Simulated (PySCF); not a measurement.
C6H11PSi2

```xyz
20

C    -4.5504   -2.5580   -1.4279
C    -3.6603   -1.5683   -0.8777
C    -2.9115   -0.7391   -0.4172
C    -2.0642    0.1877    0.0943
C    -1.3083    1.0165    0.5609
Si   -0.1098    2.2487    1.2110
P     1.7088    2.1296   -0.0929
Si    2.5555    0.1477    0.5013
C     4.3242    0.0417   -0.1829
H    -5.5864   -2.2866   -1.2223
H    -4.3457   -3.5321   -0.9826
H    -4.4107   -2.6273   -2.5073
H     0.1634    1.9267    2.6199
H    -0.6446    3.6095    1.0827
H     2.5025    2.8767    0.7554
H     1.6884   -0.8703   -0.0986
H     2.5812   -0.0530    1.9589
H     4.7725   -0.9205    0.0446
H     4.3293    0.1663   -1.2625
H     4.9609    0.8145    0.2399
```

Geometry: GFN2-xTB.

Method: PBE0/pcSseg-1, SCF density, gas phase, non-relativistic (PySCF 2.14.0).

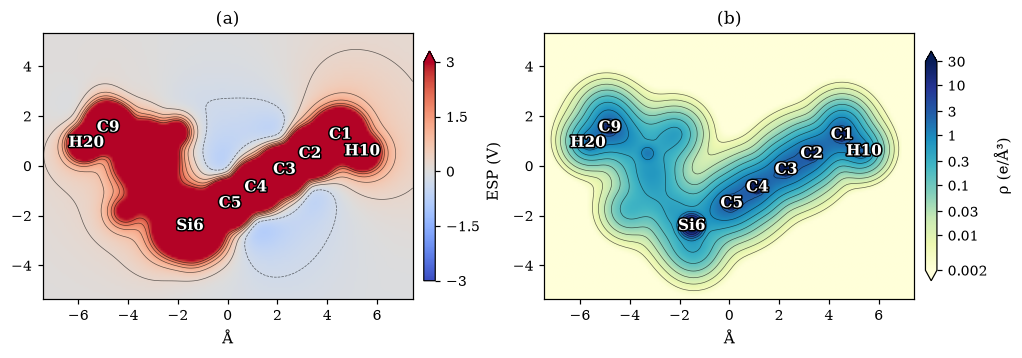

Figure 1. (a) electrostatic potential; (b) total electron density on the plane of atoms C2, C1 and H10.

What does the map show?

Atoms in the plane: C, Si and H. C–C (1.21 Å): ρ is about 2.7 e/Å³ halfway. C–Si (1.84 Å): ρ is about 0.93 e/Å³ halfway. C–H (1.09 Å): the density is about 2 e/Å³ at the midpoint. C–C (1.36 Å): ρ at the midpoint is about 2.1 e/Å³. In this plane, outside the dense part of the molecule, the potential is most negative (−0.8 V) near C5.

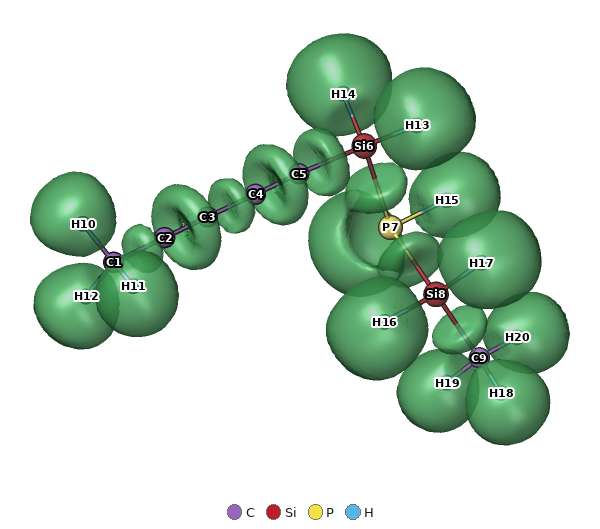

Figure 2. Isosurface of the electron localisation function at 0.8 (green), seen at a tilt. Core shells and regions of very low density are left out.

What do the ELF domains correspond to?

The surface consists of four regions between bonded C–C atoms (shared pairs), two regions between bonded C–Si atoms (shared pairs), eleven regions around hydrogen nuclei and one region on P in which the atom's valence shell and bonds are merged. Along the contacts the grid gives the following. C–C (1.21 Å): the ELF peaks at about 0.85 between the atoms; a multiple bond. C–Si (1.84 Å): the ELF peaks at about 0.95 between the atoms; localised, covalent bonding.

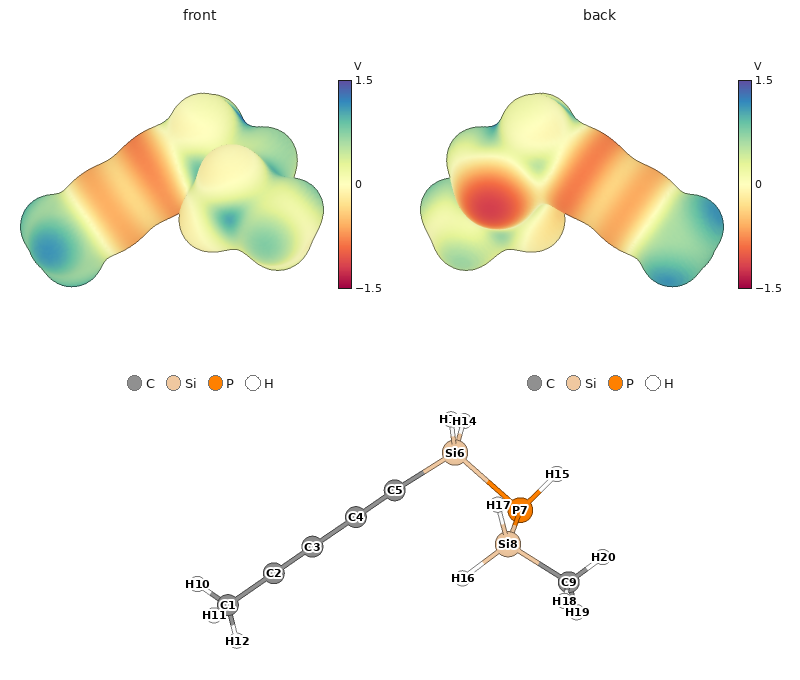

Figure 3. The molecular electrostatic potential painted on the density surface at 0.002 e/bohr³, seen from the front and from behind; the colour scale runs from red (negative) to blue (positive). The bare structure is drawn below in the same view.

Where is the surface potential most negative and most positive?

The most negative region (about −1.1 V) lies over P7, the most positive (about +1.2 V) over Si6, H10, H11 and H12.

The PBE0/pcSseg-1 NMR shielding run behind this (20 atoms in its input) took 2 min (wall time) on one thread of Arm Neoverse N1, with a peak memory of 1 GiB. The host was shared with other jobs, which can slow a run.
